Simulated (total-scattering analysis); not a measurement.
# Liquid Cu₀.₆₂Ni₀.₃₈: neighbours and angles

500 atoms of liquid Cu₀.₆₂Ni₀.₃₈ at 1930 K were simulated by classical molecular dynamics, EAM Cu-Ni potential (Onat and Durukanoglu, J. Phys.: Condens. Matter 26, 035404 (2014)). The density is 7.53 g/cm³. All curves are averages over 5.2 ps.

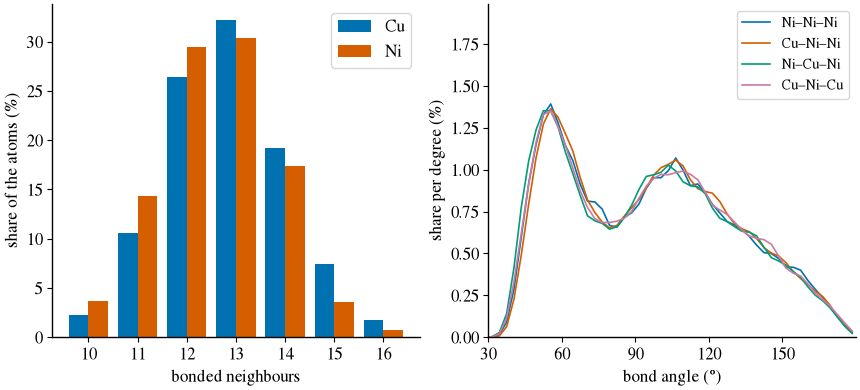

Two atoms count as bonded up to 3.52 Å for Cu–Cu, 3.52 Å for Cu–Ni and 3.42 Å for Ni–Ni, each the first minimum of its pair function. 32 % of the Cu atoms have 13 neighbours (12.85 on average). Ni atoms have 12 or 13 neighbours about equally often (30 and 30 %; 12.56 on average). The angles between two bonds at an atom cluster around 55° and 107°. An angle near 60° belongs to three atoms that are all neighbours of one another, as in dense packings. The Cu–Ni–Ni angle has maxima near 56° and 106°. The Ni–Cu–Ni angle has maxima near 54° and 104°.

The run (LAMMPS, dynamics of 29500 steps in all, Cu31Ni19, 500 atoms) took 28 s on 1 thread of AMD EPYC 9R14 (Zen 4), shared host.
